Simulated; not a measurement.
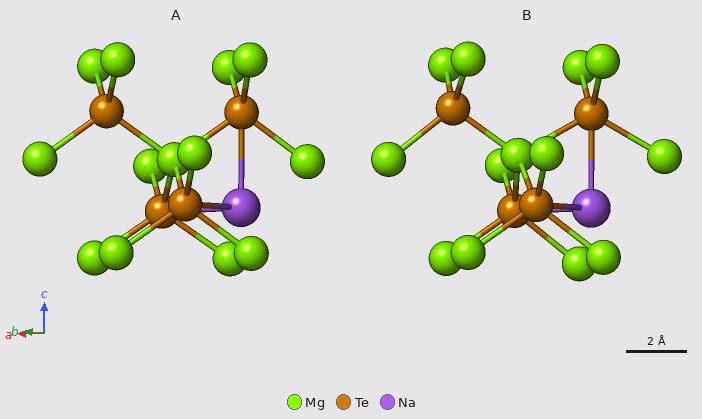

Two geometries of a defect cell of composition Mg32Te32Na (cell charge +1), drawn at one scale. One is the start of a relaxation, the other its converged end. A ball-and-stick model of the atoms within 5.0 Å of the atom that moves most (axes of the cell of the calculation (origin shifted)), seen from a free direction.

Computed with an electronic-structure code, DFT, PBEsol, PAW, plane waves. Settings: plane-wave cutoff 420 eV; k-point mesh 1 × 1 × 1; mesh shifted by (0.25, 0.25, 0.25); no spin polarisation; atoms relaxed in a fixed cell; force threshold 0.03 eV/Å; at most 80 steps.

**Which geometry has the lower energy?**

Structure B is the relaxed one. Over 3 geometry steps the energy falls by 0.861 eV per cell of the calculation. Largest force component: 0.83 eV/Å at the start, 0.0038 eV/Å at the end. The largest move is that of a Mg atom, 0.28 Å along [1 1 1]. By element the largest moves are Mg 0.28 Å, Te 0.19 Å, Na 0.04 Å. The lattice vectors keep their values. Among the contacts that change: Mg–Na 2.731 → 3.036 Å, Mg–Na 2.769 → 3.039 Å, Mg–Na 2.804 → 3.036 Å, Mg–Te 2.746 → 2.857 Å. Among the angles between lasting bonds that change: Mg–Te–Mg 108.8° → 120.6°, Mg–Te–Mg 110.1° → 120.6°, Te–Mg–Te 110.9° → 103.3°. Cost: 8.4 s on 1 × NVIDIA GB300 Max-Q with 8 threads of Arm Neoverse-V2, peak memory 2.4 GiB.

Limits of the set-up: the cell is charged, on a uniform background, and energies carry no finite-size correction.
